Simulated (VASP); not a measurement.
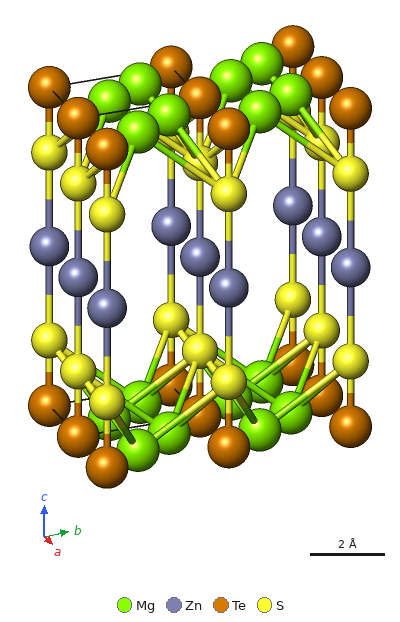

**Figure 1.** The input geometry (ball-and-stick view of the cell of the calculation, repeated 2 × 2 × 1, seen slightly off an axis).

Mg$_{2}$ZnTeS$_{2}$: geometry relaxation (part 1 of 7)

The run: geometry relaxation of Mg$_{2}$ZnTeS$_{2}$ (6 atoms in the cell). Method and program: Kohn-Sham DFT of a periodic cell, PBE, VASP PAW PBE potentials, recommended, no spin polarisation (VASP 6.6.1).

The structure was built on a prototype by a generator; it need not be a known phase. The run did not end well.

OSZICAR:
```
N       E                     dE             d eps       ncg     rms          rms(c)
DAV:   1     0.230082370455E+03    0.23008E+03   -0.13923E+04   336   0.145E+03
DAV:   2     0.285612425906E+02   -0.20152E+03   -0.19475E+03   413   0.289E+02
DAV:   3     0.416578017529E+01   -0.24395E+02   -0.23524E+02   428   0.972E+01
DAV:   4     0.339875568257E+01   -0.76702E+00   -0.76193E+00   404   0.179E+01
DAV:   5     0.337626830173E+01   -0.22487E-01   -0.22481E-01   444   0.324E+00    0.404E+01
RMM:   6     0.522001325243E+01    0.18437E+01   -0.43560E+00   336   0.101E+01    0.221E+01
RMM:   7     0.530246138659E+01    0.82448E-01   -0.24512E+00   338   0.103E+01    0.541E+00
RMM:   8     0.537254941027E+01    0.70088E-01   -0.36867E-01   340   0.557E+00    0.122E+00
RMM:   9     0.538046310116E+01    0.79137E-02   -0.78651E-02   341   0.159E+00    0.709E-01
RMM:  10     0.538066024151E+01    0.19714E-03   -0.11490E-02   350   0.706E-01    0.660E-01
RMM:  11     0.538059946373E+01   -0.60778E-04   -0.31093E-03   338   0.330E-01    0.315E-01
RMM:  12     0.538055471479E+01   -0.44749E-04   -0.88514E-04   288   0.174E-01
   1 F= 0.53805547E+01 E0= 0.53952191E+01  d E =0.538055E+01
       N       E                     dE             d eps       ncg     rms          rms(c)
DAV:   1    -0.281783957698E+03   -0.28716E+03   -0.50140E+03   346   0.848E+02    0.157E+02
RMM:   2     0.438863005294E+02    0.32567E+03   -0.47095E+02   473   0.142E+02    0.771E+01
RMM:   3     0.230295632834E+03    0.18641E+03   -0.32522E+02   530   0.147E+02    0.711E+01
RMM:   4     0.230951945172E+03    0.65631E+00   -0.60265E+01   519   0.577E+01    0.765E+01
RMM:   5     0.230503397803E+03   -0.44855E+00   -0.18470E+01   560   0.542E+01    0.101E+02
RMM:   6     0.225169836921E+03   -0.53336E+01   -0.42803E+00   562   0.336E+01    0.114E+02
RMM:   7     0.277372544885E+03    0.52203E+02   -0.36573E+01   545   0.549E+01    0.675E+01
RMM:   8     0.333723844767E+03    0.56351E+02   -0.15745E+01   563   0.584E+01    0.163E+02
RMM:   9     0.331027288590E+03   -0.26966E+01   -0.35254E+01   581   0.432E+01    0.149E+02
RMM:  10     0.328142060252E+03   -0.28852E+01   -0.28383E+01   597   0.385E+01    0.144E+02
RMM:  11     0.324126251639E+03   -0.40158E+01   -0.25469E+01   558   0.352E+01    0.147E+02
RMM:  12     0.316187840440E+03   -0.79384E+01   -0.32818E+01   553   0.400E+01    0.170E+02
RMM:  13     0.299441495117E+03   -0.16746E+02   -0.32586E+01   557   0.335E+01    0.192E+02
RMM:  14     0.237391147731E+03   -0.62050E+02   -0.22969E+01   527   0.527E+01    0.154E+02
RMM:  15     0.216536326403E+03   -0.20855E+02   -0.28738E+01   543   0.404E+01    0.700E+01
RMM:  16     0.235964824865E+03    0.19428E+02   -0.89279E+00   553   0.286E+01    0.403E+01
RMM:  17     0.233405538110E+03   -0.25593E+01   -0.78074E+00   582   0.182E+01    0.731E+01
RMM:  18     0.267382757993E+03    0.33977E+02   -0.23367E+01   537   0.253E+01    0.311E+01
RMM:  19     0.285846246567E+03    0.18463E+02   -0.29530E+01   554   0.230E+01    0.236E+01
RMM:  20     0.286869592454E+03    0.10233E+01   -0.12988E+01   553   0.203E+01    0.222E+01
RMM:  21     0.282907980206E+03   -0.39616E+01   -0.12433E+01   556   0.262E+01    0.225E+01
RMM:  22     0.303926978869E+03    0.21019E+02   -0.47751E+01   586   0.409E+01    0.279E+01
RMM:  23     0.308366209889E+03    0.44392E+01   -0.12857E+01   576   0.368E+01    0.115E+01
RMM:  24     0.306968524899E+03   -0.13977E+01   -0.18555E+01   556   0.356E+01    0.183E+01
RMM:  25     0.308050793588E+03    0.10823E+01    0.47700E-01   549   0.357E+01    0.185E+01
RMM:  26     0.308313545170E+03    0.26275E+00   -0.43113E-01   580   0.317E+01    0.164E+01
RMM:  27     0.308476437871E+03    0.16289E+00   -0.76307E-01   564   0.288E+01    0.225E+01
RMM:  28     0.307726331037E+03   -0.75011E+00   -0.76884E+00   575   0.252E+01    0.118E+01
RMM:  29     0.306624179447E+03   -0.11022E+01   -0.10105E+01   555   0.235E+01    0.858E+00
RMM:  30     0.305213480005E+03   -0.14107E+01   -0.12308E+01   574   0.215E+01    0.123E+01
RMM:  31     0.303881594215E+03   -0.13319E+01   -0.11570E+01   556   0.211E+01    0.130E+01
RMM:  32     0.302328164840E+03   -0.15534E+01   -0.12093E+01   553   0.203E+01    0.124E+01
RMM:  33     0.301893469405E+03   -0.43470E+00   -0.51872E+00   556   0.194E+01    0.133E+01
RMM:  34     0.300325970103E+03   -0.15675E+01   -0.11327E+01   551   0.186E+01    0.105E+01
RMM:  35     0.299823375040E+03   -0.50260E+00   -0.38545E+00   563   0.184E+01    0.911E+00
RMM:  36     0.299587958895E+03   -0.23542E+00   -0.36638E+00   531   0.176E+01    0.974E+00
RMM:  37     0.299514048766E+03   -0.73910E-01   -0.29778E+00   550   0.182E+01    0.600E+00
RMM:  38     0.299181754186E+03   -0.33229E+00   -0.35856E+00   550   0.178E+01    0.527E+00
RMM:  39     0.298976132450E+03   -0.20562E+00   -0.22372E+00   548   0.174E+01    0.467E+00
RMM:  40     0.298805860697E+03   -0.17027E+00   -0.16933E+00   558   0.173E+01    0.515E+00
RMM:  41     0.298560804542E+03   -0.24506E+00   -0.28626E+00   549   0.172E+01    0.392E+00
RMM:  42     0.298403870491E+03   -0.15693E+00   -0.18596E+00   550   0.172E+01    0.301E+00
RMM:  43     0.298283301870E+03   -0.12057E+00   -0.13457E+00   559   0.170E+01    0.248E+00
RMM:  44     0.298134343670E+03   -0.14896E+00   -0.14750E+00   547   0.166E+01    0.324E+00
RMM:  45     0.297906596131E+03   -0.22775E+00   -0.23641E+00   527   0.164E+01    0.283E+00
RMM:  46     0.297864093435E+03   -0.42503E-01   -0.49956E-01   542   0.162E+01    0.365E+00
RMM:  47     0.297655000886E+03   -0.20909E+00   -0.17173E+00   530   0.161E+01    0.364E+00
RMM:  48     0.297608862657E+03   -0.46138E-01   -0.46970E-01   515   0.158E+01    0.423E+00
RMM:  49     0.297523627644E+03   -0.85235E-01   -0.89377E-01   486   0.156E+01    0.408E+00
RMM:  50     0.297441053247E+03   -0.82574E-01   -0.88646E-01   509   0.154E+01    0.467E+00
RMM:  51     0.297292953708E+03   -0.14810E+00   -0.15202E+00   495   0.152E+01    0.467E+00
RMM:  52     0.297143505851E+03   -0.14945E+00   -0.12505E+00   548   0.154E+01    0.466E+00
RMM:  53     0.296979847087E+03   -0.16366E+00   -0.15659E+00   542   0.151E+01    0.457E+00
RMM:  54     0.296874746724E+03   -0.10510E+00   -0.94952E-01   517   0.149E+01    0.489E+00
RMM:  55     0.296686272505E+03   -0.18847E+00   -0.19436E+00   500   0.147E+01    0.490E+00
RMM:  56     0.296631449319E+03   -0.54823E-01   -0.59163E-01   533   0.145E+01    0.525E+00
RMM:  57     0.296697840494E+03    0.66391E-01   -0.78686E-01   610   0.154E+01    0.487E+00
RMM:  58     0.296579098011E+03   -0.11874E+00   -0.11042E+00   576   0.146E+01    0.527E+00
RMM:  59     0.296462067373E+03   -0.11703E+00   -0.14516E+00   604   0.150E+01    0.529E+00
RMM:  60     0.296390345595E+03   -0.71722E-01   -0.86115E-01   578   0.140E+01
   2 F= 0.29639035E+03 E0= 0.29641639E+03  d E =0.291010E+03
       N       E                     dE             d eps       ncg     rms          rms(c)
DAV:   1    -0.590047005469E+03   -0.88651E+03   -0.86621E+03   608   0.851E+01    0.425E+01
RMM:   2    -0.255386270435E+03    0.33466E+03   -0.38968E+02   481   0.111E+02    0.255E+01
RMM:   3     0.909195960277E+02    0.34631E+03   -0.23165E+02   488   0.792E+01    0.285E+01
RMM:   4     0.463964384805E+03    0.37304E+03   -0.11995E+02   520   0.818E+01    0.134E+01
RMM:   5     0.794333078647E+03    0.33037E+03    0.15590E+02   601   0.110E+02    0.232E+01
RMM:   6     0.957345626272E+03    0.16301E+03    0.32391E+02   606   0.150E+02    0.237E+01
RMM:   7     0.992647603765E+03    0.35302E+02    0.20409E+02   610   0.153E+02    0.125E+01
RMM:   8     0.101269300756E+04    0.20045E+02    0.18045E+02   604   0.139E+02    0.130E+01
RMM:   9     0.103013820714E+04    0.17445E+02    0.16557E+02   606   0.127E+02    0.706E+00
RMM:  10     0.104018920612E+04    0.10051E+02    0.10049E+02   606   0.121E+02    0.989E+00
RMM:  11     0.105068702899E+04    0.10498E+02    0.10215E+02   606   0.115E+02    0.100E+01
RMM:  12     0.105747528576E+04    0.67883E+01    0.67493E+01   604   0.113E+02    0.110E+01
RMM:  13     0.106113543762E+04    0.36602E+01    0.34410E+01   604   0.111E+02    0.825E+00
RMM:  14     0.106277851108E+04    0.16431E+01    0.17434E+01   604   0.108E+02    0.793E+00
RMM:  15     0.106376632035E+04    0.98781E+00    0.10197E+01   604   0.106E+02    0.721E+00
RMM:  16     0.106346976694E+04   -0.29655E+00   -0.17267E+00   604   0.103E+02    0.705E+00
RMM:  17     0.106348161384E+04    0.11847E-01    0.74910E-01   604   0.101E+02    0.672E+00
RMM:  18     0.106332027303E+04   -0.16134E+00   -0.79230E-01   604   0.990E+01    0.667E+00
RMM:  19     0.106273558325E+04   -0.58469E+00   -0.45542E+00   606   0.973E+01    0.691E+00
RMM:  20     0.106212752483E+04   -0.60806E+00   -0.54118E+00   604   0.957E+01    0.678E+00
RMM:  21     0.106124328852E+04   -0.88424E+00   -0.80060E+00   604   0.941E+01    0.686E+00
RMM:  22     0.106055469925E+04   -0.68859E+00   -0.64285E+00   604   0.927E+01    0.710E+00
RMM:  23     0.106015684859E+04   -0.39785E+00   -0.35168E+00   604   0.914E+01    0.742E+00
RMM:  24     0.105922691161E+04   -0.92994E+00   -0.86408E+00   604   0.902E+01    0.783E+00
RMM:  25     0.105853387219E+04   -0.69304E+00   -0.59240E+00   604   0.892E+01    0.822E+00
RMM:  26     0.105800165503E+04   -0.53222E+00   -0.49312E+00   604   0.883E+01    0.850E+00
RMM:  27     0.105744022120E+04   -0.56143E+00   -0.50809E+00   604   0.874E+01    0.887E+00
RMM:  28     0.105697722436E+04   -0.46300E+00   -0.39977E+00   604   0.865E+01    0.904E+00
RMM:  29     0.105623376375E+04   -0.74346E+00   -0.62545E+00   604   0.857E+01    0.940E+00
RMM:  30     0.105549241336E+04   -0.74135E+00   -0.61586E+00   604   0.851E+01    0.924E+00
RMM:  31     0.105438726573E+04   -0.11051E+01   -0.99022E+00   604   0.844E+01    0.945E+00
RMM:  32     0.105351532219E+04   -0.87194E+00   -0.80170E+00   604   0.838E+01    0.956E+00
RMM:  33     0.105286179140E+04   -0.65353E+00   -0.63047E+00   604   0.831E+01    0.101E+01
RMM:  34     0.105236284957E+04   -0.49894E+00   -0.43046E+00   606   0.825E+01    0.109E+01
RMM:  35     0.105152958283E+04   -0.83327E+00   -0.82329E+00   605   0.818E+01    0.111E+01
RMM:  36     0.105104006934E+04   -0.48951E+00   -0.47218E+00   606   0.814E+01    0.113E+01
RMM:  37     0.105051031719E+04   -0.52975E+00   -0.48394E+00   608   0.807E+01    0.126E+01
RMM:  38     0.104989787821E+04   -0.61244E+00   -0.55913E+00   608   0.802E+01    0.125E+01
RMM:  39     0.104913626812E+04   -0.76161E+00   -0.66488E+00   608   0.798E+01    0.129E+01
RMM:  40     0.104861198256E+04   -0.52429E+00   -0.51442E+00   608   0.793E+01    0.134E+01
RMM:  41     0.104816113403E+04   -0.45085E+00   -0.44660E+00   608   0.789E+01    0.140E+01
RMM:  42     0.104716575873E+04   -0.99538E+00   -0.97453E+00   608   0.785E+01    0.143E+01
RMM:  43     0.104651701725E+04   -0.64874E+00   -0.61237E+00   608   0.778E+01    0.146E+01
RMM:  44     0.104571897521E+04   -0.79804E+00   -0.78430E+00   608   0.772E+01    0.148E+01
RMM:  45     0.104507001376E+04   -0.64896E+00   -0.67351E+00   608   0.767E+01    0.151E+01
RMM:  46     0.104445382627E+04   -0.61619E+00   -0.62702E+00   608   0.762E+01    0.155E+01
RMM:  47     0.104354768865E+04   -0.90614E+00   -0.74791E+00   608   0.758E+01    0.161E+01
RMM:  48     0.104283943249E+04   -0.70826E+00   -0.67169E+00   608   0.754E+01    0.165E+01
RMM:  49     0.104218806200E+04   -0.65137E+00   -0.62992E+00   608   0.750E+01    0.168E+01
RMM:  50     0.104164215986E+04   -0.54590E+00   -0.63171E+00   608   0.746E+01    0.172E+01
RMM:  51     0.104103872071E+04   -0.60344E+00   -0.65369E+00   608   0.740E+01    0.172E+01
RMM:  52     0.103033802538E+04   -0.10701E+02   -0.44895E+01   600   0.786E+01    0.240E+01
RMM:  53     0.102882849355E+04   -0.15095E+01   -0.18768E+01   606   0.766E+01    0.237E+01
RMM:  54     0.102720996916E+04   -0.16185E+01   -0.15325E+01   606   0.757E+01    0.241E+01
RMM:  55     0.102641770462E+04   -0.79226E+00   -0.10720E+01   606   0.751E+01    0.238E+01
RMM:  56     0.102364173055E+04   -0.27760E+01   -0.17692E+01   606   0.753E+01    0.249E+01
RMM:  57     0.102303554665E+04   -0.60618E+00   -0.90427E+00   606   0.754E+01    0.238E+01
RMM:  58     0.102228857891E+04   -0.74697E+00   -0.77947E+00   606   0.742E+01    0.242E+01
RMM:  59     0.102233362595E+04    0.45047E-01   -0.54796E+00   606   0.735E+01    0.242E+01
RMM:  60     0.102462399504E+04    0.22904E+01    0.14029E+00   606   0.726E+01
   3 F= 0.10246240E+04 E0= 0.10246330E+04  d E =0.101924E+04
       N       E                     dE             d eps       ncg     rms          rms(c)
DAV:   1    -0.472223417907E+04   -0.57446E+04   -0.56551E+04   672   0.138E+02    0.475E+02
RMM:   2    -0.210466842482E+04    0.26176E+04   -0.11200E+03   583   0.296E+02    0.211E+02
RMM:   3     0.124131686478E+04    0.33460E+04   -0.35043E+02   532   0.374E+02    0.721E+01
RMM:   4     0.366349015092E+04    0.24222E+04    0.86473E+02   610   0.229E+02    0.660E+01
RMM:   5     0.616831336472E+04    0.25048E+04    0.16397E+03   616   0.439E+02    0.135E+02
RMM:   6     0.661031632293E+04    0.44200E+03    0.16078E+03   618   0.410E+02    0.788E+01
RMM:   7     0.694786356948E+04    0.33755E+03    0.14593E+03   612   0.395E+02    0.520E+01
RMM:   8     0.732138552173E+04    0.37352E+03    0.15256E+03   608   0.459E+02    0.129E+02
RMM:   9     0.742774739789E+04    0.10636E+03    0.12039E+03   618   0.427E+02    0.135E+01
RMM:  10     0.751988133295E+04    0.92134E+02    0.10306E+03   624   0.393E+02    0.711E+01
RMM:  11     0.760947853768E+04    0.89597E+02    0.96786E+02   612   0.382E+02    0.934E+01
RMM:  12     0.767940854764E+04    0.69930E+02    0.88368E+02   622   0.367E+02    0.151E+02
RMM:  13     0.775282273726E+04    0.73414E+02    0.80818E+02   616   0.361E+02    0.191E+02
RMM:  14     0.782870291414E+04    0.75880E+02    0.78268E+02   620   0.361E+02    0.229E+02
RMM:  15     0.788915338554E+04    0.60450E+02    0.67519E+02   618   0.361E+02    0.264E+02
RMM:  16     0.794234202885E+04    0.53189E+02    0.62782E+02   610   0.360E+02    0.274E+02
RMM:  17     0.799576601564E+04    0.53424E+02    0.62337E+02   622   0.364E+02    0.290E+02
RMM:  18     0.804358321797E+04    0.47817E+02    0.57803E+02   614   0.366E+02    0.306E+02
RMM:  19     0.809911045625E+04    0.55527E+02    0.55121E+02   618   0.370E+02    0.298E+02
RMM:  20     0.813615288917E+04    0.37042E+02    0.50111E+02   612   0.373E+02    0.294E+02
RMM:  21     0.817127558418E+04    0.35123E+02    0.41755E+02   618   0.375E+02    0.297E+02
RMM:  22     0.821702663440E+04    0.45751E+02    0.47539E+02   618   0.377E+02    0.321E+02
RMM:  23     0.827595951626E+04    0.58933E+02    0.52805E+02   612   0.382E+02    0.306E+02
RMM:  24     0.833116487412E+04    0.55205E+02    0.62084E+02   606   0.387E+02    0.262E+02
RMM:  25     0.835960371588E+04    0.28439E+02    0.49955E+02   612   0.392E+02    0.259E+02
RMM:  26     0.838332807421E+04    0.23724E+02    0.43433E+02   610   0.392E+02    0.295E+02
RMM:  27     0.842602018461E+04    0.42692E+02    0.54104E+02   612   0.394E+02    0.269E+02
RMM:  28     0.844192646763E+04    0.15906E+02    0.41232E+02   612   0.398E+02    0.292E+02
RMM:  29     0.846020207056E+04    0.18276E+02    0.33842E+02   614   0.396E+02    0.259E+02
RMM:  30     0.847603501731E+04    0.15833E+02    0.30738E+02   618   0.394E+02    0.224E+02
RMM:  31     0.850204892120E+04    0.26014E+02    0.33774E+02   610   0.392E+02    0.205E+02
RMM:  32     0.852566947420E+04    0.23621E+02    0.30545E+02   622   0.390E+02    0.205E+02
RMM:  33     0.853382532760E+04    0.81559E+01    0.17869E+02   614   0.392E+02    0.178E+02
RMM:  34     0.854484253035E+04    0.11017E+02    0.16049E+02   620   0.392E+02    0.159E+02
RMM:  35     0.854962208551E+04    0.47796E+01    0.92801E+01   616   0.389E+02    0.160E+02
RMM:  36     0.856134735725E+04    0.11725E+02    0.94141E+01   612   0.391E+02    0.167E+02
RMM:  37     0.859209895102E+04    0.30752E+02    0.15941E+02   620   0.389E+02    0.159E+02
RMM:  38     0.860629438339E+04    0.14195E+02    0.16130E+02   608   0.389E+02    0.164E+02
RMM:  39     0.862204577558E+04    0.15751E+02    0.14297E+02   614   0.391E+02    0.161E+02
RMM:  40     0.863499898348E+04    0.12953E+02    0.11896E+02   612   0.391E+02    0.149E+02
RMM:  41     0.864585726532E+04    0.10858E+02    0.10732E+02   612   0.392E+02    0.148E+02
RMM:  42     0.865970310468E+04    0.13846E+02    0.10284E+02   610   0.392E+02    0.150E+02
RMM:  43     0.866758147806E+04    0.78784E+01    0.91290E+01   612   0.393E+02    0.148E+02
RMM:  44     0.867441683142E+04    0.68354E+01    0.74167E+01   608   0.395E+02    0.151E+02
RMM:  45     0.868602225606E+04    0.11605E+02    0.88012E+01   608   0.395E+02    0.147E+02
RMM:  46     0.869979547945E+04    0.13773E+02    0.10517E+02   616   0.396E+02    0.152E+02
RMM:  47     0.872700701836E+04    0.27212E+02    0.17164E+02   612   0.395E+02    0.131E+02
RMM:  48     0.875108945529E+04    0.24082E+02    0.20495E+02   608   0.396E+02    0.142E+02
RMM:  49     0.876782050035E+04    0.16731E+02    0.16872E+02   608   0.397E+02    0.151E+02
RMM:  50     0.877907977016E+04    0.11259E+02    0.13037E+02   608   0.400E+02    0.160E+02
RMM:  51     0.878844102588E+04    0.93613E+01    0.97596E+01   608   0.401E+02    0.166E+02
RMM:  52     0.884888920798E+04    0.60448E+02    0.29957E+02   610   0.402E+02    0.135E+02
RMM:  53     0.887819167651E+04    0.29302E+02    0.28447E+02   610   0.405E+02    0.154E+02
RMM:  54     0.890394188188E+04    0.25750E+02    0.26114E+02   610   0.408E+02    0.165E+02
RMM:  55     0.892832754649E+04    0.24386E+02    0.24406E+02   608   0.410E+02    0.180E+02
RMM:  56     0.895292714359E+04    0.24600E+02    0.24408E+02   608   0.413E+02    0.195E+02
RMM:  57     0.903088502014E+04    0.77958E+02    0.60376E+02   608   0.412E+02    0.210E+02
RMM:  58     0.908330485913E+04    0.52420E+02    0.51817E+02   608   0.415E+02    0.263E+02
RMM:  59     0.912202634742E+04    0.38721E+02    0.38748E+02   608   0.419E+02    0.314E+02
RMM:  60     0.915286815621E+04    0.30842E+02    0.31137E+02   610   0.422E+02
   4 F= 0.91528682E+04 E0= 0.91528810E+04  d E =0.914749E+04
       N       E                     dE             d eps       ncg     rms          rms(c)
DAV:   1    -0.127926249422E+05   -0.21915E+05   -0.21584E+05   648   0.475E+02    0.112E+03
RMM:   2    -0.894681898941E+04    0.38458E+04   -0.27931E+03   601   0.603E+02    0.631E+02
RMM:   3    -0.345987246129E+04    0.54869E+04   -0.52394E+02   610   0.417E+02    0.409E+02
RMM:   4    -0.340465908819E+04    0.55213E+02   -0.87898E+02   608   0.333E+02    0.348E+02
RMM:   5    -0.331529948781E+04    0.89360E+02   -0.67053E+02   606   0.289E+02    0.345E+02
RMM:   6    -0.337524510090E+04   -0.59946E+02   -0.36872E+02   608   0.258E+02    0.371E+02
RMM:   7    -0.126164993327E+04    0.21136E+04   -0.21205E+02   608   0.321E+02    0.282E+02
RMM:   8     0.136694160000E+04    0.26286E+04    0.23397E+02   608   0.295E+02    0.322E+02
RMM:   9     0.145502392224E+04    0.88082E+02   -0.15245E+01   608   0.216E+02    0.299E+02
RMM:  10     0.170682827229E+04    0.25180E+03   -0.25994E+02   608   0.199E+02    0.144E+02
RMM:  11     0.203632621354E+04    0.32950E+03    0.21776E+02   608   0.208E+02    0.253E+02
RMM:  12     0.213959097813E+04    0.10326E+03    0.26359E+02   608   0.230E+02    0.281E+02
RMM:  13     0.215991378650E+04    0.20323E+02    0.11472E+02   608   0.214E+02    0.233E+02
RMM:  14     0.219179257898E+04    0.31879E+02    0.11472E+02   608   0.242E+02    0.112E+02
RMM:  15     0.219357622553E+04    0.17836E+01    0.34723E-01   608   0.253E+02    0.562E+01
RMM:  16     0.218718050440E+04   -0.63957E+01   -0.42409E+01   608   0.252E+02    0.646E+01
RMM:  17     0.218277176947E+04   -0.44087E+01   -0.50291E+01   608   0.245E+02    0.449E+01
RMM:  18     0.218292755927E+04    0.15579E+00   -0.10124E+01   608   0.236E+02    0.287E+01
RMM:  19     0.218134872425E+04   -0.15788E+01   -0.19134E+01   608   0.229E+02    0.239E+01
RMM:  20     0.217865973383E+04   -0.26890E+01   -0.29140E+01   608   0.222E+02    0.279E+01
RMM:  21     0.217411979986E+04   -0.45399E+01   -0.42776E+01   606   0.219E+02    0.325E+01
RMM:  22     0.217451199919E+04    0.39220E+00   -0.12531E+01   606   0.209E+02    0.317E+01
RMM:  23     0.217358919061E+04   -0.92281E+00   -0.16903E+01   606   0.202E+02    0.357E+01
RMM:  24     0.217143707986E+04   -0.21521E+01   -0.20028E+01   606   0.199E+02    0.440E+01
```

Timing: the PBE cell relaxation behind this (6 atoms in its input) lasted 18 min of wall time on one MPI rank of Intel Xeon 6975P-C (Granite Rapids). Launch command: `mpirun -np 1 vasp_std > vasp.out`. The host was shared with other jobs, which can slow a run.
